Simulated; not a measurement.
**Single-point calculation, with input and output: Mg$_{2}$ZnO$_{3}$**

Mg$_{2}$ZnO$_{3}$ (I-4m2, 6 atoms in the cell), computed with DFT PBE, scalar-relativistic, plane waves, PAW, no spin polarisation.

The structure was made by a generator, so it may or may not be a known phase. Figures and captions count atoms from 1; the log counts them from 0 in places.

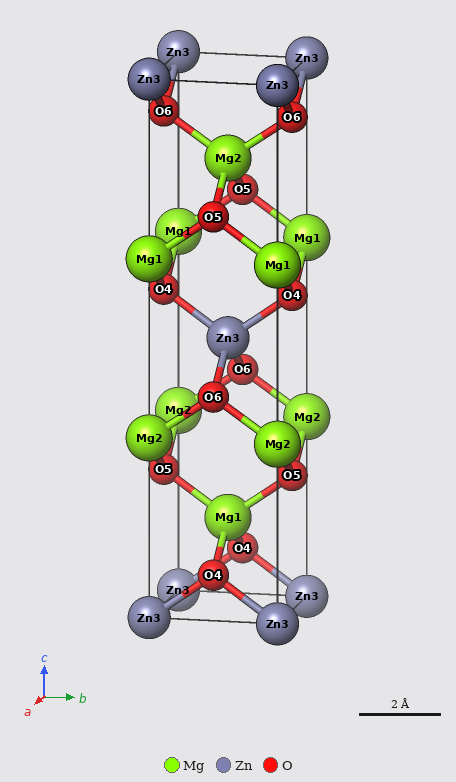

The structure as given in the input (ball-and-stick view of the cell 2 times as large as that of the calculation, set on its symmetry axes, seen slightly off an axis; atoms are numbered from 1 in the order of the input). Near neighbours in the crystal (not all of them lie inside the picture): Mg has 4 O at 1.98 to 2.00 Å; Zn has 4 O at 2.01 Å; O has 2 Mg at 1.98 Å and 2 Zn at 2.01 Å; O has 4 Mg at 2.00 Å.

Input file
```yaml
crystal:
  lattice:
    - [-1.6372145582, 1.6372145582, 6.8576545199]
    - [1.6372145582, -1.6372145582, 6.8576545199]
    - [1.6372145582, 1.6372145582, -6.8576545199]
  atoms:
    - { symbol: Mg, position: [0.6663034889, 0.6663034889, 0.0] }
    - { symbol: Mg, position: [0.3336965111, 0.3336965111, 0.0] }
    - { symbol: Zn, position: [0.0, 0.0, 0.0] }
    - { symbol: O, position: [0.5845211342, 0.0845211342, 0.5] }
    - { symbol: O, position: [0.25, 0.75, 0.5] }
    - { symbol: O, position: [0.9154788658, 0.4154788658, 0.5] }
basis:
  ecutwfc: 420
kpoints:
  mp_grid: { grid: [12, 12, 12] }
hamiltonian:
  xc: pbe
scf:
  occupations: { method: gaussian, width: 0.02 }
output:
  forces: false
  stress: false
  eigenvalues: true
  eigenstates:
    kpoints:
      - [0.0, 0.0, 0.0]
      - [-0.005211416, 0.005211416, 0.005211416]
      - [0.005211416, -0.005211416, -0.005211416]
      - [0.005211416, -0.005211416, 0.005211416]
      - [-0.005211416, 0.005211416, -0.005211416]
      - [0.021828592, 0.021828592, -0.021828592]
      - [-0.021828592, -0.021828592, 0.021828592]
      - [0.0, 0.0, 0.007370055]
      - [0.0, 0.0, -0.007370055]
      - [0.011750118, 0.019120173, -0.011750118]
      - [-0.011750118, -0.019120173, 0.011750118]
      - [0.019120173, 0.011750118, -0.011750118]
      - [-0.019120173, -0.011750118, 0.011750118]
      - [0.012602744, 0.012602744, -0.006585119]
      - [-0.012602744, -0.012602744, 0.006585119]
      - [0.0, 0.0, 0.0]
      - [-0.005211416, 0.005211416, 0.005211416]
      - [0.005211416, -0.005211416, -0.005211416]
      - [0.005211416, -0.005211416, 0.005211416]
      - [-0.005211416, 0.005211416, -0.005211416]
      - [0.021828592, 0.021828592, -0.021828592]
      - [-0.021828592, -0.021828592, 0.021828592]
      - [0.0, 0.0, 0.007370055]
      - [0.0, 0.0, -0.007370055]
      - [0.011750118, 0.019120173, -0.011750118]
      - [-0.011750118, -0.019120173, 0.011750118]
      - [0.019120173, 0.011750118, -0.011750118]
      - [-0.019120173, -0.011750118, 0.011750118]
      - [0.012602744, 0.012602744, -0.006585119]
      - [-0.012602744, -0.012602744, 0.006585119]
    e_range: [-3.744817, 3.744817]
checkpoint:
  read: start.run
  write: ck
  compress: false
  write_wavefunctions: false
  write_every: 100000
```

Machine: 1 thread of Intel Xeon (Granite Rapids), 192 GiB of memory available, shared host.

Run as:
```bash
dft run input.yaml --threads 1 --pin off --max-ram 2560MiB --backend cpu --events-out ev --progress --plain --runs-dir out
```

The program's output
```
Warning: checkpoint.read: basis.xc_grid differs: saved 2, current 1 (points along each axis for each point of the dense box; where the key is left out runs that use forces, runs that use the stress, dielectric runs by a finite field, finite-displacement phonons, runs of phonons.displacement_patterns under a GGA or a meta-GGA, phonons by method: dfpt, dielectric runs by the response, runs on support functions, runs on PAW files under a meta-GGA or a hybrid on one, runs at kind: all_electron or under a hybrid on a GGA, runs under a text's formulas of a gradient, and runs on PAW files that evaluate rPW86 or Becke's exchange or LYP's correlation can take a finer level, which can go by the root key accuracy; a number is taken as typed: the saved number, typed, holds this deck to the state's level, where the deck is accepted there); the SCF iterates at this deck's level from the saved density; a trajectory continued from that state goes on on another energy surface; basis.xc_grid: 2, typed and accepted, keeps it on the saved one
Warning: checkpoint.read: basis.fft_grid_basis: the saved state records [[1, -1, 0], [0, 1, 0], [1, 0, 1]]; without it this run's FFT boxes would lie on [[1, 0, 1], [0, 1, 1], [0, 0, 1]]; this run lays them on the saved basis, on which the saved density and orbitals are stored
Engine: dft, x86_64-unknown-linux-gnu
Pseudopotentials: kind: paw
Pseudopotential: Mg, paw, valence charge 10, recommended cutoff 420 eV (normal), Mg.paw
Pseudopotential: Zn, paw, valence charge 12, recommended cutoff 420 eV (normal), Zn.paw
Pseudopotential: O, paw, valence charge 6, recommended cutoff 420 eV (normal), O.paw
Functional definition: PBE
  parameter kappa = 0.804
  parameter beta = 0.06672455060314922
  exchange = pbe_x(kappa = kappa, mu = beta*pi^2/3)
  correlation = pbe_c(beta = beta)
Crystal: 6 atoms, lattice volume = 73.527 Å³
Basis set: ecut = 420 eV, 1475 PW (Γ), FFT grids on a1−a2, a2, a1+a3
Bands: 31, of which v1, the nominal top of the filled ones, is band 25 counted from 1 (24 counted from 0)
Symmetry: 8 space group operations
Space group: I-4m2 (ITA 119), of the structure as read, at distance tolerance 4.2e-5 Å
k-points: 163 of 1728 (time reversal used)
Non-local potential: Mg, projectors of the file, l = 0: 3, l = 1: 2, l = 2: 1
Non-local potential: Zn, projectors of the file, l = 0: 2, l = 1: 2, l = 2: 3, l = 3: 1
Non-local potential: O, projectors of the file, l = 0: 2, l = 1: 2, l = 2: 1
PAW form: soft (Blöchl's): semilocal exchange-correlation on the pseudo side does not see the compensation charge
PAW one-centre angular grid: Mg, 110 points (default); XC on 64 Gauss nodes
PAW one-centre angular grid: Zn, 590 points (default); XC on 64 Gauss nodes
PAW one-centre angular grid: O, 110 points (default); XC on 64 Gauss nodes
Initial density: read from a saved state, or passed on in memory by an earlier SCF of this step, an earlier step, the calling program or the single point that the run made first
Initial wavefunctions: pseudopotential atomic-orbital guess
Functional: x = pbe(κ = 0.804, μ = 0.2195149727645171), c = pbe(β = 0.06672455060314922)
iter 1 solved again at ethr=1.94e-8 eV; its pass at ethr=3.10e-3 eV (dr2=9.68e-6 eV) is discarded
SCF iter   1: F=—  HF=-8874.759927 eV  |F-HF|=—  |Δ(HF+E_count)|=         —  Δρ=1.08e-5  dr2=6.62e-8  ethr=1.94e-8  ⟨swp⟩=3.3  Hψ=36349  notcnv=0
preconditioner: auto → Resta (q_TF=auto, 2.558 Å⁻¹)  ε∞=4.6  [insulator: Δε(μ)=2.245 eV  Ē_g=13.326 eV  σ=0.020 eV  W_gap=1.00  n_scr=20 (ndim 8)  ℏωp=25.3 eV  f_vac=0.017  D(μ)=0.00/eV (n_scr^D=0)  ε∞_Penn≈4.6]
SCF iter   2: F=-8874.759927 eV  HF=-8874.759927 eV  |F-HF|=9.09e-9  |Δ(HF+E_count)|=   2.57e-8  Δρ=5.84e-6  dr2=2.14e-8  ethr=1.32e-10  ⟨swp⟩=4.7  Hψ=15328  notcnv=0
SCF 1 converged in 2 iterations: F = -8874.759927 eV  dr2 = 2.14e-8
  greatest PAW one-centre occupation: 1.000 electrons in one spin orbital (limit 2), on the Mg atom at site 1 (counted from 0), in its partial waves of l = 0
NSCF: frozen V_eff on 30 k-points
SCF converged after 2 iterations
Free energy (F): -8874.759927 eV
Harris-Foulkes:  -8874.759927 eV  (|F-HF|=9.09e-9)
Internal energy: -8874.759927 eV  (E = F + TS)
E sigma→0 (E₀):  -8874.759927 eV
Fermi energy:    6.545963 eV
--- Per-component energies (eV) ---
  E_band       = -656.482277
  E_kinetic    = 812.083568
  E_local      = -5808.844072  (includes V_loc(G=0)·N_el)
  E_nonlocal   = 953.099991
  E_hartree    = 2181.302043
  E_xc         = -418.380319
  E_vxc        = -411.720432  (∫ρ·V_xc dr)
  E_paw        = -2889.662059  (= ΣΔE_a)
  E_vpaw       = -563.712261  (= ΣTr[D̂ρ^β])
  E_aug_tail   = 0.007057  (compensation charges beyond the density's cutoff)
  E_ewald      = -3704.366135
  E_smearing   = -0.000000  (= −TS)
  E_closure    = -0.000000  (closes the sum)
  Σ components = -8874.759927   (vs F -8874.759927, Δ=0.00e0)
--- Band table (eV; the first three rows and the last of 163) ---
  k-point 0: bands = ["-66.8836", "-66.8819", "-33.6580", "-33.6397", "-33.6396", "-33.6396", "-33.6311", "-33.6311", "-11.3303", "-10.7795", "-10.4599", "0.6866", "0.7814", "0.7814", "0.7978", "1.6423", "2.7337", "3.1941", "3.9213", "3.9213", "4.3837", "4.3837", "5.2863", "5.4235", "5.4235", "7.6683", "11.2012", "11.2020", "16.3130", "16.8601", "17.2225"]
  k-point 1: bands = ["-66.8835", "-66.8818", "-33.6574", "-33.6429", "-33.6409", "-33.6374", "-33.6326", "-33.6319", "-11.2784", "-10.7644", "-10.4417", "0.7273", "0.7587", "0.8093", "0.8495", "1.5988", "2.6482", "3.0670", "3.8484", "3.9941", "4.2883", "4.2939", "5.1420", "5.2117", "5.3036", "8.2307", "11.4562", "11.5405", "16.1125", "16.6299", "16.9947"]
  k-point 2: bands = ["-66.8830", "-66.8817", "-33.6560", "-33.6464", "-33.6446", "-33.6372", "-33.6365", "-33.6338", "-11.1363", "-10.7242", "-10.3922", "0.7087", "0.8033", "0.9389", "0.9943", "1.4727", "2.4553", "2.8124", "3.6759", "3.8974", "3.9252", "4.2240", "4.9147", "4.9875", "5.0330", "9.3301", "12.1079", "12.3928", "15.5723", "15.9449", "16.5643"]
  k-point 162: bands = ["-66.8836", "-66.8819", "-33.6578", "-33.6398", "-33.6396", "-33.6396", "-33.6311", "-33.6311", "-11.2193", "-10.9918", "-10.3590", "0.7517", "0.7663", "0.7831", "0.7831", "1.6423", "2.6621", "3.4891", "3.8360", "3.8360", "4.5236", "4.5236", "4.6210", "5.3667", "5.3667", "9.0856", "9.7428", "11.1661", "16.3590", "16.9279", "19.0753"]
```

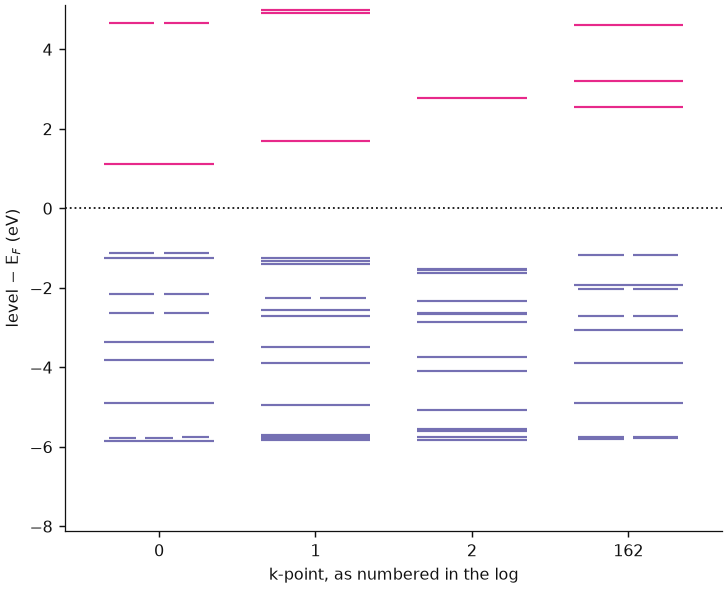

Kohn–Sham levels near the Fermi level (dotted) at the few k-points that the log prints; levels within 0.02 eV of each other stand side by side. Among these points the highest filled and lowest empty levels are 2.24 eV apart, which is the gap on the mesh.

Summary

```json
{"quantity": "outcome", "value": "converged"}
{"quantity": "space group (tolerance 0.01 Å)", "value": "I-4m2 (119)"}
{"quantity": "electrons treated", "value": "50"}
{"quantity": "free energy", "value": "−8874.7599 eV"}
{"quantity": "Fermi energy", "value": "6.546 eV"}
{"quantity": "gap on the k-point mesh", "value": "2.24 eV"}
{"quantity": "wall time", "value": "17 s"}
{"quantity": "peak memory", "value": "0.55 GiB"}
```
